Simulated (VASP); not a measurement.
**How biaxial strain in the (111) plane changes InAs (F-43m)**

How do the elastic response and the band edges of InAs follow biaxial strain in the (111) plane?

Program: VASP 6.6.1. Level of theory: PBEsol; plane waves and PAW (In_d, As), in the first sound run; inputs show where later runs differ. Results are calculated unless marked as measured.

**1. Set-up**

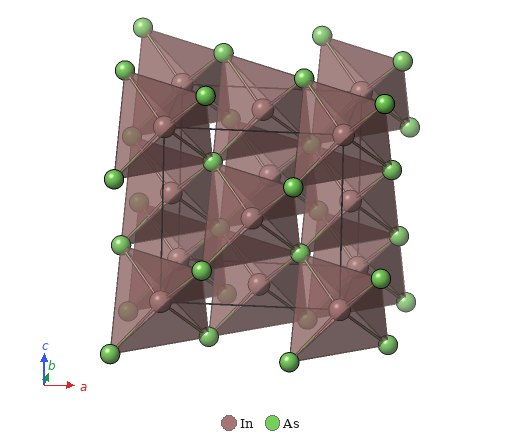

Start, viewed slightly off an axis; indium brown, arsenic green. This picture shows the conventional cell, with its axes. Some periodic images of atoms are drawn too.

Structure file:

```
In As
1.0
     0.00000    3.02900    3.02900
     3.02900    0.00000    3.02900
     3.02900    3.02900    0.00000
In As
1 1
Cartesian
  0.0000 0.0000 0.0000
  1.5145 1.5145 1.5145
```

**2. Relax the crystal, PBEsol**

The series starts from the cell that this level prefers, so that zero strain is near zero stress.

This step took 2 runs in a row; the last is shown.

Level: PBEsol; plane waves and PAW (In_d, As).

INCAR

```
SYSTEM = InAs
PREC = Accurate
ENCUT = 450
EDIFF = 1E-07
NELM = 120
ISMEAR = 0
SIGMA = 0.02
LREAL = .FALSE.
ALGO = Normal
GGA = PS
NBANDS = 15
LORBIT = 11
LWAVE = .FALSE.
LCHARG = .FALSE.
KPAR = 16
IBRION = 2
NSW = 40
ISIF = 3
EDIFFG = -0.005
POTIM = 0.4
```

POSCAR

```
InAs
1.0
    0.0000000000      3.0457286029      3.0457286029
    3.0457286029      0.0000000000      3.0457286029
    3.0457286029      3.0457286029      0.0000000000
In As
1 1
Direct
    0.0000000000      0.0000000000      0.0000000000
    0.2500000000      0.2500000000      0.2500000000
```

KPOINTS

```
Automatic mesh
0
Gamma
9 9 9
0 0 0
```

Potentials, in the order of the species: In_d and As (PBE family, release 64).

Run with:

```bash
mpirun -np 16 vasp_std
```

Log:

```text
[banner, memory and clock lines left out]
running   16 mpi-ranks, on    1 nodes
[...]
|                                                                             |
|           W    W    AA    RRRRR   N    N  II  N    N   GGGG   !!!           |
|           W    W   A  A   R    R  NN   N  II  NN   N  G    G  !!!           |
|           W    W  A    A  R    R  N N  N  II  N N  N  G       !!!           |
|           W WW W  AAAAAA  RRRRR   N  N N  II  N  N N  G  GGG   !            |
|           WW  WW  A    A  R   R   N   NN  II  N   NN  G    G                |
|           W    W  A    A  R    R  N    N  II  N    N   GGGG   !!!           |
|                                                                             |
|     For optimal performance we recommend to set                             |
|       NCORE = 2 up to number-of-cores-per-socket                            |
|     NCORE specifies how many cores store one orbital (NPAR=cpu/NCORE).      |
|     This setting can greatly improve the performance of VASP for DFT.       |
[...]
|     You enforced a specific xc type in the INCAR file but a different       |
|     [... a line on the potential file left out ...]
|     I HOPE YOU KNOW WHAT YOU ARE DOING!                                     |
|                                                                             |

 LDA part: xc-table for (Slater+PW92), standard interpolation
 POSCAR, INCAR and KPOINTS ok, starting setup
[...]
entering main loop
       N       E                     dE             d eps       ncg     rms          rms(c)
DAV:   1     0.105995730556E+03    0.10600E+03   -0.77522E+03  1050   0.116E+03
DAV:   2    -0.172913012346E+01   -0.10772E+03   -0.10374E+03  1127   0.283E+02
DAV:   3    -0.860204220020E+01   -0.68729E+01   -0.68405E+01  1372   0.745E+01
DAV:   4    -0.877295728332E+01   -0.17092E+00   -0.17088E+00  1349   0.133E+01
[...]
DAV:  12    -0.848782996822E+01   -0.55306E-07   -0.56612E-06  1183   0.243E-02    0.849E-03
DAV:  13    -0.848783007693E+01   -0.10871E-06   -0.11674E-06  1414   0.599E-03    0.400E-03
DAV:  14    -0.848783002390E+01    0.53026E-07   -0.64814E-08   960   0.255E-03
   1 F= -.84878300E+01 E0= -.84878089E+01  d E =-.848783E+01
[...]
reached required accuracy - stopping structural energy minimisation
```

Run time: 3.8 s. Hardware: 16 MPI ranks of Intel Xeon 6975P-C (Granite Rapids), shared host; peak memory 2.9 GiB.

The logs omit lines about the potential files and the build; timing stands in the text.

Parts of OUTCAR (step 2):

```text
  Total        0.0020524      0.0020524      0.0020524      0.0000000      0.0000000     -0.0000000
  in kB        0.0581939      0.0581939      0.0581939      0.0000000      0.0000000     -0.0000000
  external PRESSURE =       0.0581939 kB  Pullay stress =       0.0000000 kB

 POSITION                                       TOTAL-FORCE (eV/Angst)
 -----------------------------------------------------------------------------------
      0.00000      0.00000      0.00000        -0.000000     -0.000000     -0.000000
      1.52286      1.52286      1.52286         0.000000      0.000000      0.000000
 -----------------------------------------------------------------------------------
    total drift:                                0.000000      0.000000      0.000000

  FREE ENERGIE OF THE ION-ELECTRON SYSTEM (eV)
  ---------------------------------------------------
  free  energy   TOTEN  =        -8.4878300239 eV

  energy  without entropy=       -8.4877877023  energy(sigma->0) =       -8.48780886

 reached required accuracy - stopping structural energy minimisation

[... 3 further parts left out ...]
[key lines of the parts left out:]
E-fermi :   4.1605
```

Numbers from this step:

| Item | Value |
| --- | --- |
| energy(sigma→0) of the program | -8.4878 eV |
| stress, compression positive | 0.01 along [111], 0.01 across it (mean), GPa |
| volume | 56.507 Å³ |
| ionic steps | 1 |

**3. Strain along the normal, PBEsol**

One member in full: the plane is strained by -0.5 %, and the strain along the normal is moved by secant steps until the normal stress is under 0.012 GPa or five steps are spent; the atoms relax at each step.

This step took 3 runs, each at a new trial strain with the atoms of the one before; the last is shown.

Level: PBEsol; plane waves and PAW (In_d, As); cell typed or built by script.

Edit INCAR of step 2 so:

```diff
@@ -14,7 +14,7 @@
 LCHARG = .FALSE.
-KPAR = 16
-IBRION = 2
-NSW = 40
-ISIF = 3
-EDIFFG = -0.005
-POTIM = 0.4
+KPAR = 4
+IBRION = 1
+NSW = 25
+ISIF = 2
+EDIFFG = -0.004
+POTIM = 0.3
```

POSCAR

```
InAs
1.0
    0.0168219650      3.0473219250      3.0473219250
    3.0473219250      0.0168219650      3.0473219250
    3.0473219250      3.0473219250      0.0168219650
In As
1 1
Direct
    0.0004931372      0.0004931372      0.0004931372
    0.2495068628      0.2495068628      0.2495068628
```

KPOINTS is that of step 2.

Run with:

```bash
mpirun -np 4 vasp_std
```

Log:

```text
[banner, memory and clock lines left out]
running    4 mpi-ranks, on    1 nodes
[...]
[... a notice as in an earlier step ...]

 LDA part: xc-table for (Slater+PW92), standard interpolation
 POSCAR, INCAR and KPOINTS ok, starting setup
[...]
entering main loop
       N       E                     dE             d eps       ncg     rms          rms(c)
DAV:   1     0.108191943560E+03    0.10819E+03   -0.77463E+03  2564   0.116E+03
DAV:   2    -0.134647770076E+01   -0.10954E+03   -0.10539E+03  2767   0.286E+02
DAV:   3    -0.858819327027E+01   -0.72417E+01   -0.72074E+01  3187   0.772E+01
DAV:   4    -0.877286691535E+01   -0.18467E+00   -0.18462E+00  3238   0.138E+01
[...]
DAV:  12    -0.848680128884E+01    0.14147E-06   -0.58110E-06  2978   0.273E-02    0.783E-03
DAV:  13    -0.848680138938E+01   -0.10054E-06   -0.12541E-06  3397   0.618E-03    0.341E-03
DAV:  14    -0.848680132649E+01    0.62890E-07   -0.62987E-08  2333   0.251E-03
   1 F= -.84868013E+01 E0= -.84867858E+01  d E =-.848680E+01
 BRION: g(F)=  0.161E-06 g(S)=  0.000E+00
 reached required accuracy - stopping structural energy minimisation
```

It took 7.6 s on 4 MPI ranks; peak memory 0.76 GiB.

From OUTCAR (step 3):

```text
  Total        0.1357018      0.1357018      0.1357018     -0.0664941     -0.0664941     -0.0664941
  in kB        3.8736674      3.8736674      3.8736674     -1.8981029     -1.8981029     -1.8981029
  external PRESSURE =       3.8736674 kB  Pullay stress =       0.0000000 kB

 POSITION                                       TOTAL-FORCE (eV/Angst)
 -----------------------------------------------------------------------------------
      0.00301      0.00301      0.00301        -0.000962     -0.000962     -0.000962
      1.52485      1.52485      1.52485         0.000962      0.000962      0.000962
 -----------------------------------------------------------------------------------
    total drift:                               -0.000246     -0.000246     -0.000246

  FREE ENERGIE OF THE ION-ELECTRON SYSTEM (eV)
  ---------------------------------------------------
  free  energy   TOTEN  =        -8.4868013265 eV

  energy  without entropy=       -8.4867703652  energy(sigma->0) =       -8.48678585

[... 1 part as in an earlier step ...]

[... 3 further parts left out ...]
[key lines of the parts left out:]
E-fermi :   4.2405
```

Numbers from this step:

```
energy(sigma→0) of the program : -8.4868 eV
stress, compression positive   : 0.01 along [111], 0.58 across it (mean), GPa
ionic steps                    : 1
```

**4. Band edges, HSE06**

Short lines in KPOINTS_OPT sample the zone centre along and across the axis, for masses, and the other valleys.

Level: HSE06; plane waves and PAW (In_d, As); cell typed or built by script.

INCAR

```
SYSTEM = InAs
PREC = Accurate
ENCUT = 450
EDIFF = 1E-06
NELM = 100
ISMEAR = 0
SIGMA = 0.02
LREAL = .FALSE.
ALGO = Normal
LHFCALC = .TRUE.
AEXX = 0.25
GGA = PE
HFSCREEN = 0.2
LASPH = .TRUE.
NBANDS = 14
PRECFOCK = Fast
LWAVE = .FALSE.
LCHARG = .FALSE.
KPAR = 4
```

POSCAR is that of step 3.

KPOINTS

```
Automatic mesh
0
Gamma
4 4 4
0 0 0
```

KPOINTS_OPT

```
Line mode
6
Line-mode
Reciprocal
  0.00000000   0.00000000   0.00000000
  0.02807856   0.02807856   0.02807856

  0.00000000   0.00000000   0.00000000
 -0.01705255   0.01705255  -0.00000000

  0.31000000   0.31000000   0.00000000
  0.50000000   0.50000000   0.00000000

  0.00000000   0.31000000   0.31000000
  0.00000000   0.50000000   0.50000000

  0.45000000   0.45000000   0.45000000
  0.50000000   0.50000000   0.50000000

  0.45000000   0.00000000   0.00000000
  0.50000000   0.00000000   0.00000000

  0.42500000   0.42500000   0.00000000
  0.42513386   0.44924982   0.02424982

  0.50000000   0.50000000   0.50000000
  0.48294745   0.51705255   0.50000000
```

Run with:

```bash
mpirun -np 4 vasp_std
```

Log:

```text
[banner, memory and clock lines left out]
running    4 mpi-ranks, on    1 nodes
[...]
LDA part: xc-table for (Slater+PW92), standard interpolation
 found WAVECAR, reading the header
 POSCAR, INCAR and KPOINTS ok, starting setup
[...]
reading WAVECAR
 the WAVECAR file was read successfully
 initial charge from wavefunction
 entering main loop
       N       E                     dE             d eps       ncg     rms          rms(c)
DAV:   1    -0.912875534580E+01   -0.91288E+01   -0.67187E-01   442   0.126E+01    0.345E+00
DAV:   2    -0.914089886176E+01   -0.12144E-01   -0.54623E-02   488   0.211E+00    0.394E+00
DAV:   3    -0.913861123210E+01    0.22876E-02   -0.33552E-03   500   0.847E-01    0.270E+00
DAV:   4    -0.913795956348E+01    0.65167E-03   -0.79118E-04   472   0.353E-01    0.171E+00
DAV:   5    -0.913782693980E+01    0.13262E-03   -0.20766E-04   438   0.162E-01    0.106E+00
DAV:   6    -0.913779207652E+01    0.34863E-04   -0.31162E-05   402   0.732E-02    0.645E-01
DAV:   7    -0.913778108629E+01    0.10990E-04   -0.73514E-06   412   0.347E-02    0.387E-01
DAV:   8    -0.913777868281E+01    0.24035E-05   -0.30269E-06   394   0.176E-02    0.233E-01
DAV:   9    -0.913777891282E+01   -0.23002E-06   -0.11321E-06   310   0.937E-03
   1 F= -.91377789E+01 E0= -.91377789E+01  d E =-.830419E-20
 Start KPOINTS_OPT (optional k-point list driver)
k-point batch [1-13\48]
       N       E                     dE             ncg
DAV:   1     0.402750852771E+03   -0.31907E+03      370
DAV:   2    -0.136424639637E+04   -0.17670E+04      370
DAV:   3    -0.151079285157E+04   -0.14655E+03      472
DAV:   4    -0.151824400317E+04   -0.74512E+01      426
DAV:   5    -0.151838840255E+04   -0.14440E+00      498
DAV:   6    -0.151839201696E+04   -0.36144E-02      490
DAV:   7    -0.151839206731E+04   -0.50344E-04      498
DAV:   8    -0.151839206785E+04   -0.53942E-06      338
[...]
k-point batch [40-48\48]
       N       E                     dE             ncg
DAV:   1     0.211513671907E+04   -0.44789E+04      258
DAV:   2     0.944432975007E+03   -0.11707E+04      270
DAV:   3     0.856145011823E+03   -0.88288E+02      336
DAV:   4     0.853318209657E+03   -0.28268E+01      310
DAV:   5     0.853224713565E+03   -0.93496E-01      364
DAV:   6     0.853222250785E+03   -0.24628E-02      356
DAV:   7     0.853222206900E+03   -0.43885E-04      358
DAV:   8     0.853222206393E+03   -0.50740E-06      228
```

Run time: 84 s. Hardware: 4 MPI ranks; peak memory 1.1 GiB; 5.5 min of CPU time.

Parts of OUTCAR (step 4):

```text
  LATTYP: Found a trigonal (rhomboedric) cell.
 ALAT       =     4.3095968266
 COS(alpha) =     0.5055125432

 Subroutine GETGRP returns: Found  6 space group operations
 (whereof  6 operations were pure point group operations)

The static configuration has the point symmetry C_3v.

 Found     13 irreducible k-points:

   k-points           NKPTS =     13   k-points in BZ     NKDIM =     64   number of bands    NBANDS=     14

   dimension x,y,z NGX =    30 NGY =   30 NGZ =   30
   dimension x,y,z NGXF=    60 NGYF=   60 NGZF=   60

   ENCUT  =  450.0 eV  33.07 Ry    5.75 a.u.   7.45  7.45  7.45*2*pi/ulx,y,z

   NELECT =      18.0000    total number of electrons

  exchange ACFDT corr.  =         0.00000000  see jH, gK, PRB 81, 115126

 E-fermi :   4.0968

 k-point     1 :       0.0000    0.0000    0.0000
  band No.  band energies     occupation
    ...
      5     -12.0530      2.00000
      6      -8.9596      2.00000
      7       3.9120      2.00000
      8       3.9731      2.00000
      9       3.9731      2.00000
     10       4.4595      0.00000
     11       8.5820      0.00000
     12       8.6639      0.00000
     13       8.6639      0.00000
     14      12.3859      0.00000

 k-point     2 :       0.2500    0.0000    0.0000
  band No.  band energies     occupation
    ...
      5     -12.0518      2.00000
      6      -8.3165      2.00000
      7       0.0980      2.00000
      8       3.3234      2.00000
      9       3.3689      2.00000
     10       5.8890      0.00000
     11       9.3538      0.00000
     12       9.3952      0.00000
     13       9.9596      0.00000
     14      13.1875      0.00000

 POSITION                                       TOTAL-FORCE (eV/Angst)
 -----------------------------------------------------------------------------------
      0.00301      0.00301      0.00301        -0.006293     -0.006293     -0.006293
      1.52485      1.52485      1.52485         0.006293      0.006293      0.006293
 -----------------------------------------------------------------------------------
    total drift:                               -0.000249     -0.000259     -0.000261

  FREE ENERGIE OF THE ION-ELECTRON SYSTEM (eV)
  ---------------------------------------------------
  free  energy   TOTEN  =        -9.1377789128 eV

  energy  without entropy=       -9.1377789128  energy(sigma->0) =       -9.13777891

[... 1 part as in an earlier step ...]

[... 7 further parts left out ...]
```

Numbers from this step:

```
energy(sigma→0) of the program : -9.1378 eV
```

**5. Band edges, PBEsol**

Short lines in KPOINTS_OPT sample the zone centre along and across the axis, for masses, and the other valleys.

Level: PBEsol; plane waves and PAW (In_d, As); cell typed or built by script.

INCAR

```
SYSTEM = InAs
PREC = Accurate
ENCUT = 450
EDIFF = 1E-06
NELM = 100
ISMEAR = 0
SIGMA = 0.02
LREAL = .FALSE.
ALGO = Normal
GGA = PS
NBANDS = 14
LWAVE = .FALSE.
LCHARG = .FALSE.
KPAR = 4
```

POSCAR is that of step 4.

KPOINTS

```
Automatic mesh
0
Gamma
7 7 7
0 0 0
```

KPOINTS_OPT is that of step 4.

Run with:

```bash
mpirun -np 4 vasp_std
```

Log:

```text
[... set-up lines as in an earlier step ...]
 entering main loop
       N       E                     dE             d eps       ncg     rms          rms(c)
DAV:   1     0.108295129054E+03    0.10830E+03   -0.77520E+03  1238   0.125E+03
DAV:   2    -0.134566153686E+01   -0.10964E+03   -0.10598E+03  1334   0.296E+02
DAV:   3    -0.859221426095E+01   -0.72466E+01   -0.72109E+01  1640   0.807E+01
DAV:   4    -0.876761918658E+01   -0.17540E+00   -0.17534E+00  1426   0.143E+01
[...]
DAV:  10    -0.848009479697E+01   -0.69077E-04   -0.12722E-04  1840   0.171E-01    0.668E-02
DAV:  11    -0.848011411358E+01   -0.19317E-04   -0.60080E-05  1316   0.116E-01    0.527E-02
DAV:  12    -0.848011435340E+01   -0.23982E-06   -0.64061E-06  1278   0.288E-02
   1 F= -.84801144E+01 E0= -.84800815E+01  d E =-.658068E-04
 Start KPOINTS_OPT (optional k-point list driver)
k-point batch [1-44\48]
       N       E                     dE             ncg
DAV:   1     0.732844234227E+03   -0.14998E+05     1232
DAV:   2    -0.409486983066E+04   -0.48277E+04     1262
DAV:   3    -0.443175290108E+04   -0.33688E+03     1682
DAV:   4    -0.443975206751E+04   -0.79992E+01     1410
DAV:   5    -0.444009047028E+04   -0.33840E+00     1816
DAV:   6    -0.444010323465E+04   -0.12764E-01     1566
DAV:   7    -0.444010344776E+04   -0.21311E-03     1846
DAV:   8    -0.444010345076E+04   -0.30028E-05     1076
DAV:   9    -0.444010345109E+04   -0.32523E-06      910
k-point batch [45-48\48]
       N       E                     dE             ncg
DAV:   1     0.164652435429E+05   -0.19477E+04      112
DAV:   2     0.160271529133E+05   -0.43809E+03      118
DAV:   3     0.159959332081E+05   -0.31220E+02      160
DAV:   4     0.159952016454E+05   -0.73156E+00      118
DAV:   5     0.159951554086E+05   -0.46237E-01      192
DAV:   6     0.159951548759E+05   -0.53274E-03      124
DAV:   7     0.159951548477E+05   -0.28167E-04      192
DAV:   8     0.159951548476E+05   -0.14221E-06       92
```

Wall time 5.8 s (4 MPI ranks); peak memory 0.73 GiB; 21 s of CPU time.

OUTCAR, selected parts (step 5):

```text
  Total        0.1426246      0.1426246      0.1426246     -0.0645615     -0.0645615     -0.0645615
  in kB        4.0712813      4.0712813      4.0712813     -1.8429361     -1.8429361     -1.8429361
  external PRESSURE =       4.0712813 kB  Pullay stress =       0.0000000 kB

 POSITION                                       TOTAL-FORCE (eV/Angst)
 -----------------------------------------------------------------------------------
      0.00301      0.00301      0.00301         0.000876      0.000876      0.000876
      1.52485      1.52485      1.52485        -0.000876     -0.000876     -0.000876
 -----------------------------------------------------------------------------------
    total drift:                               -0.000262     -0.000262     -0.000262

  FREE ENERGIE OF THE ION-ELECTRON SYSTEM (eV)
  ---------------------------------------------------
  free  energy   TOTEN  =        -8.4801143534 eV

  energy  without entropy=       -8.4800485467  energy(sigma->0) =       -8.48008145

[... 1 part as in an earlier step ...]

[... 2 further parts left out ...]
[key lines of the parts left out:]
E-fermi :   4.2429
```

Read from the output:

```
energy(sigma→0) of the program : -8.4801 eV
stress, compression positive   : 0.04 along [111], 0.59 across it (mean), GPa
```

The run ends at a pressure of 0.41 GPa, with forces up to 0.0015 eV/Å.

[end of part 1 of 2]

[Lines on the potential files, build, host, timing and source positions are cut from VASP's logs without a mark.]

[Logs are printed without paths, hosts, clocks, repeated set-up lines and the standing remarks that a program may print on its own settings, such as how far it seeks lower states.]

[Hosts, paths, dates, database ids (printed as entryN), source tags and the programs' standing remarks are cut or masked in the printed files.]

[In band tables of VASP the shares of atoms and orbitals are scaled to a sum of 1 inside the atoms' spheres.]
